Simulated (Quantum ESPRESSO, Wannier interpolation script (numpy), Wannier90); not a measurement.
# Spin Hall response of 2H PtSeTe monolayer, part 3 of 3

Aim: the intrinsic spin Hall conductivity of 2H PtSeTe monolayer and its change with filling.

Quantum ESPRESSO and Wannier90; PBE, plane waves, spinors with spin–orbit coupling; Wannier interpolation.

So far. Step 10 (Interpolation on dense meshes): On the meshes from coarse to fine the spin Hall component z:xy at 100 K reads 0.771, 0.790 and 0.785 (hbar/e) e²/h. The last step changes it by under 1 %, so at the Fermi energy the sum has settled for this model. Step 10 (Interpolation on dense meshes): The lowest 22 bands of the model come within 46 meV of the next, too close against the model's miss for its index to be trusted.

## Step 11: Spin Hall conductivity by postw90

Level of this step: PBE plane-wave DFT on spinors with spin-orbit coupling, PseudoDojo norm-conserving fully relativistic potentials; Wannier interpolation, rigid bands, intrinsic parts (Wannier90).

postw90 gives one component by its own formula, as a check of size and sign.

Contents of w.win:

```
(the same file with)
berry = true
berry_task = shc
shc_method = qiao
berry_kmesh = 48 48 1
shc_alpha = 1
shc_beta = 2
shc_gamma = 3
kubo_adpt_smr = false
kubo_smr_fixed_en_width = 0.1
fermi_energy_min = 0.9192
fermi_energy_max = 2.9192
fermi_energy_step = 0.1
```

Command:

```sh
$ OMP_NUM_THREADS=1 mpirun -n 4 postw90.x w > shc.out
```

The log of the run:

```text
[excerpt: banners, tables of k-points and intermediate centres left out]
                                    SYSTEM
                                    ------
                              Lattice Vectors (Ang)
                    a_1     3.711665   0.000000   0.000000
                    a_2    -1.855832   3.214396   0.000000
                    a_3     0.000000   0.000000  16.430000
                   Unit Cell Volume:     196.02240  (Ang^3)
                        Reciprocal-Space Vectors (Ang^-1)
                    b_1     1.692821   0.977351  -0.000000
                    b_2     0.000000   1.954702   0.000000
                    b_3     0.000000  -0.000000   0.382422
 *----------------------------------------------------------------------------*
 |   Site       Fractional Coordinate          Cartesian Coordinate (Ang)     |
 +----------------------------------------------------------------------------+
 | pt   1   0.00000   0.00000   0.50275   |    0.00000   0.00000   8.26019    |
 | se   1   0.33333   0.66667   0.59253   |   -0.00000   2.14293   9.73519    |
 | te   1   0.33333   0.66667   0.40472   |   -0.00000   2.14293   6.64962    |
 *----------------------------------------------------------------------------*
 *-------------------------------- POSTW90 -----------------------------------*
 |  Number of Wannier Functions               :                28             |
 |  Number of electrons per state             :                 1             |
 |  Scissor shift applied to conduction bands :             0.000             |
 |  Number of valence bands                   :       not defined             |
 |  Fermi energy     :      21 steps from    0.919 to    2.919 eV             |
 |  Output verbosity (1=low, 5=high)          :                 1             |
[... cut ...]
 | Completeness relation is fully satisfied [Eq. (B1), PRB 56, 12847 (1997)]  |
 +----------------------------------------------------------------------------+
 |                  b_k Vectors (Ang^-1) and Weights (Ang^2)                  |
 |                  ----------------------------------------                  |
 |            No.         b_k(x)      b_k(y)      b_k(z)        w_b           |
 |            ---        --------------------------------     --------        |
 +----------------------------------------------------------------------------+
 |                           b_k Directions (Ang^-1)                          |
 |                           -----------------------                          |
 |            No.           x           y           z                         |
 |            ---        --------------------------------                     |
 +----------------------------------------------------------------------------+
 Reading restart information from file w.chk :
 written on   at 00:14:24 ... done
 Reading overlaps from w.mmn in get_AA_R
 Computed and read Wannier centres different. This can happen for guiding_centres=T
 Reading spin matrices from w.spn in get_SS_R : Created
 Reading spin matrices from w.spn in get_SHC_R : Created
 Reading overlaps from w.mmn in get_SHC_R
 Properties calculated in module  b e r r y
   * Spin Hall Conductivity
     Qiao's SHC (Phys.Rev.B 98.214402)
     Fermi energy scan
 Calculation started
 Interpolation grid: 48 48 1
 Using fixed smearing
       fixed smearing width    0.100 eV
 Output data files related to Spin Hall conductivity:
   * w-shc-fermiscan.dat
 All done: postw90 exiting
```

T = 0 K, mesh [48, 48, 1]. Table of spin Hall conductivity, z:xy by shift of the Fermi energy, zero at the Fermi energy typed for the model:

```csv
shift of the Fermi energy (eV),"spin Hall conductivity, z:xy ((hbar/e) e²/h)"
-1.000,0.343
-0.900,0.308
-0.800,0.23
-0.700,0.212
-0.600,-0.103
-0.500,0.002
-0.400,0.076
-0.300,0.211
-0.200,0.24
-0.100,0.312
0.000,0.445
0.100,0.495
0.200,0.715
0.300,0.977
0.400,0.999
0.500,0.931
0.600,1.11
0.700,1.36
0.800,1.64
0.900,2.07
1.000,2.55
```

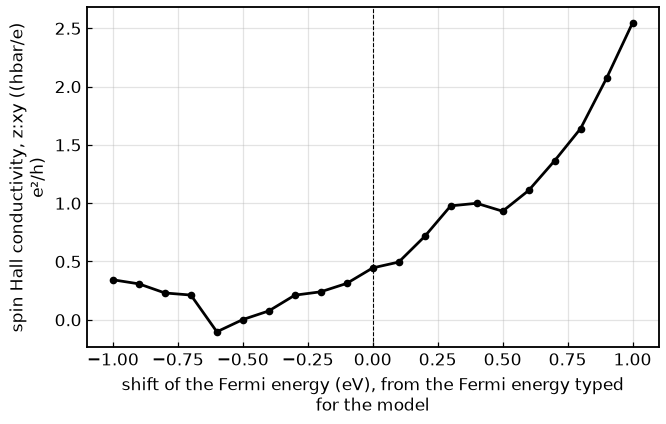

Spin Hall conductivity, z:xy against shift of the Fermi energy.

The scan is centred on the Fermi energy typed for the model. At zero temperature and on this coarse mesh it is a rough check: at zero shift it gives 0.445 against 0.785 from the script's dense sum.

## Step 12: A check by hand

The log gives 185.1 (ħ/e) × S/cm for a cell 16.43 Å high. A sheet's conductance is that value times the height: 185.1 S/cm × 16.43×10⁻⁸ cm = 3.041×10⁻⁵ S. One quantum is e²/h = 3.874×10⁻⁵ S, so the sheet carries 0.785 (ħ/e) × e²/h, whatever the vacuum.

## Step 13: What came out

| Item | Value |
| --- | --- |
| spin Hall conductivity z:xy (spin:current,field) at 100 K | 0.785 (hbar/e) e²/h |
| Wannier functions | 28, miss along the path 25 meV r.m.s. near the Fermi energy |

**Reading.** The spin Hall conductivity z:xy is 0.785 (hbar/e) e²/h. The curvature on the map reaches about 29 Å². Only the intrinsic part is computed; wherever there are carriers, scattering adds side-jump and skew parts of either sign.

[Logs and program files are shortened in this print: banners, set-up blocks, solver, clock and traceback lines can be left out without a mark of their own.]

[Logs are printed without paths, hosts, clocks, repeated set-up lines and the standing remarks that a program may print on its own settings, such as how far it seeks lower states.]

[Hosts, paths, dates, database ids (printed as entryN), source tags and the programs' standing remarks are cut or masked in the printed files.]

[Where a cell is said to come from a database of computed structures, the database is the Materials Project.]

[Lattice constants of own cells that a recipe calls measured were typed without a cited source.]

[This study's Quantum ESPRESSO runs used version 7.5.]
